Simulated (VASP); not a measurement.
# How biaxial strain in the (110) plane changes InSb (F-43m), part 2 of 2

How do the elastic response and the band edges of InSb follow biaxial strain in the (110) plane?

VASP 6.6.1, plane waves and PAW; the level of theory is named at each step.

So far. Step 5 (Band edges, r2SCAN with spin-orbit coupling): The run ends at a pressure of 1.14 GPa, with forces up to 0.0041 eV/Å.

## Step 6: All members

The other members went through these steps as far as the tables show, with the same cutoff and, step by step, the same mesh; 40 runs are not shown. The session took 3.1 core hours (wall time by ranks) on a shared machine.

```
in-plane strain (%)  strain along the normal (%)  in-plane stress, tension positive (GPa)  energy above the unstrained row (meV/atom)
             -2.000                        1.561                                   -1.661                                       7.116
             -1.500                        1.155                                   -1.238                                       3.974
             -1.000                        0.761                                   -0.819                                       1.742
             -0.500                        0.393                                   -0.400                                       0.419
                  0                        0.000                                    0.004                                       0.000
              0.500                       -0.394                                    0.387                                       0.388
              1.000                       -0.729                                    0.790                                       1.648
              1.500                       -1.045                                    1.191                                       3.789
              2.000                       -1.348                                    1.582                                       6.791
```

Slopes at zero strain, from cubics through all rows: strain ratio -0.756, stress over strain 80 GPa.

Band edges at TB-mBJ with spin-orbit coupling, counted from the valence-band top at Γ, spin-orbit pairs averaged, with one row partly withheld:

```
in-plane strain (%)  gap (eV)  conduction band at Γ (eV)  Δ or X valley along z (eV)  Δ or X valley along x (eV)  L valley along [111] (eV)  L valley along [-111] (eV)  second valence level below the top (eV)  third valence level below the top (eV)
             -2.000     0.222                      0.231                       1.184                       1.408                      0.931                       0.614                                    0.144                                   0.794
             -1.500         ?                          ?                       1.274                       1.423                      0.899                       0.667                                    0.111                                   0.765
             -1.000     0.202                      0.203                       1.352                       1.438                      0.868                       0.717                                    0.076                                   0.739
             -0.500     0.185                      0.185                       1.416                       1.454                      0.839                       0.763                                    0.040                                   0.715
                  0     0.170                      0.170                       1.471                       1.471                      0.811                       0.811                                    0.000                                   0.692
              0.500     0.114                      0.114                       1.472                       1.446                      0.742                       0.816                                    0.044                                   0.714
              1.000     0.059                      0.061                       1.463                       1.425                      0.680                       0.817                                    0.085                                   0.733
```

## Step 7: Fit and prediction

The quantity to fit is the conduction level at Γ above the mean of the three top valence levels at TB-mBJ with spin-orbit coupling: 0.543, 0.475, 0.437, 0.401, 0.366, 0.333 eV in the rows shown.

Fitting a parabola to the 6 known rows (e: strain in %) gives E = 4.65e-4 e² − 0.07010 e + 0.4021 in eV; the residuals are 0.0011 eV r.m.s.

At e = -1.5 this predicts 0.5083 eV.

## Step 8: Prediction against calculation

The calculation gives 0.5101 eV, so the prediction is 0.0018 eV too low, within twice the residual of the fit.

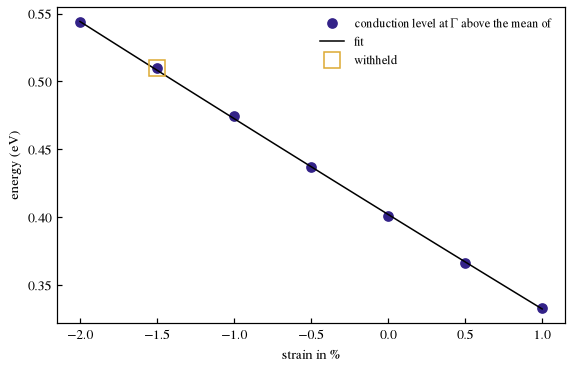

The rows, the fit and the withheld row.

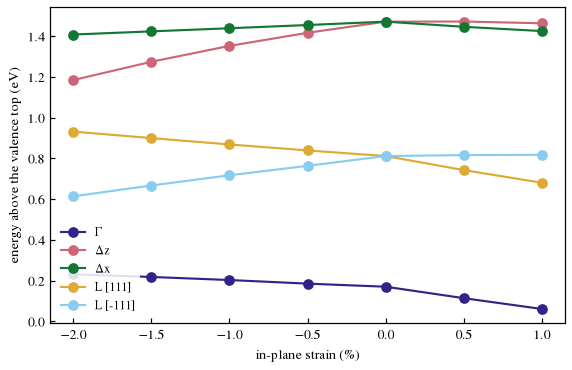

Conduction valleys at TB-mBJ with spin-orbit coupling.

## Step 9: Results

```
ratio of normal to in-plane strain                                                                                                : -0.756
biaxial modulus                                                                                                                   : 80 GPa
gap of the unstrained cell, TB-mBJ with spin-orbit coupling                                                                       : 0.17 eV
slope at zero strain of the conduction level at Γ above the mean of the three top valence levels, TB-mBJ with spin-orbit coupling : -70 meV per %
error of the predicted row                                                                                                        : -1.8 meV
```

As a check, the curvature of the energy gives 79 GPa for the same modulus (energy per volume = M × strain²), 1 % from the slope of the stress. At TB-mBJ with spin-orbit coupling the lowest conduction valley is Γ throughout, and the gap runs between 0.06 and 0.22 eV. At TB-mBJ with spin-orbit coupling the gap falls under 0.05 eV in some or all rows, where bands may have changed order, so 2 rows at and beyond those points are left out of its table. At r2SCAN with spin-orbit coupling the gap falls under 0.05 eV in some or all rows, where bands may have changed order, so that level, though run, gets no table. The gap at PBEsol is under 0.05 eV in some or all rows and is left out; the elastic columns come from such cells and can be uneven. Hole masses are left out throughout, since the top bands are degenerate or cross in many series; of conduction masses, those of the Γ, L and (for Si and Ge under (001) strain) Δ valleys are kept where they change by under an eighth between rows. TB-mBJ is a potential fitted for gaps; it has no energy functional, so its total energies and forces mean nothing, and its bands tend to come out too narrow. Δ or X levels are the lowest on their line, refined by a parabola unless they lie at X; the gap is read from all points sampled and can differ from the lowest valley by some meV, or by tens of meV where strain moves the valence top off Γ. Temperature, zero-point motion and excitons are left out.

Wall times in the study that this comes from, which may hold more runs than are used here (VASP, InSb, 2 atoms, cutoff 450 eV), on shared hosts:

| run | level | k-mesh | hardware | runs | wall time |
| --- | --- | --- | --- | --- | --- |
| cell relaxation | PBEsol | 8×8×8 | 12 MPI ranks of Intel Xeon 6975P-C (Granite Rapids) | 2 | 3.4 to 8.2 s each |
| relaxation of atoms | PBEsol | 8×8×8 | 3 MPI ranks of Intel Xeon 6975P-C (Granite Rapids) | 24 | 5.2 to 22 s each |
| SCF and bands | TB-mBJ, spin-orbit | 6×6×6 | 3 MPI ranks of Intel Xeon 6975P-C (Granite Rapids) | 9 | 94 s to 3.4 min each |
| SCF and bands | r2SCAN, spin-orbit | 6×6×6 | 3 MPI ranks of Intel Xeon 6975P-C (Granite Rapids) | 9 | 2 to 3.9 min each |

[Lines on the potential files, build, host, timing and source positions are cut from VASP's logs without a mark.]

[Logs are printed without paths, hosts, clocks, repeated set-up lines and the standing remarks that a program may print on its own settings, such as how far it seeks lower states.]

[Hosts, paths, dates, database ids (printed as entryN), source tags and the programs' standing remarks are cut or masked in the printed files.]

[In band tables of VASP the shares of atoms and orbitals are scaled to a sum of 1 inside the atoms' spheres.]
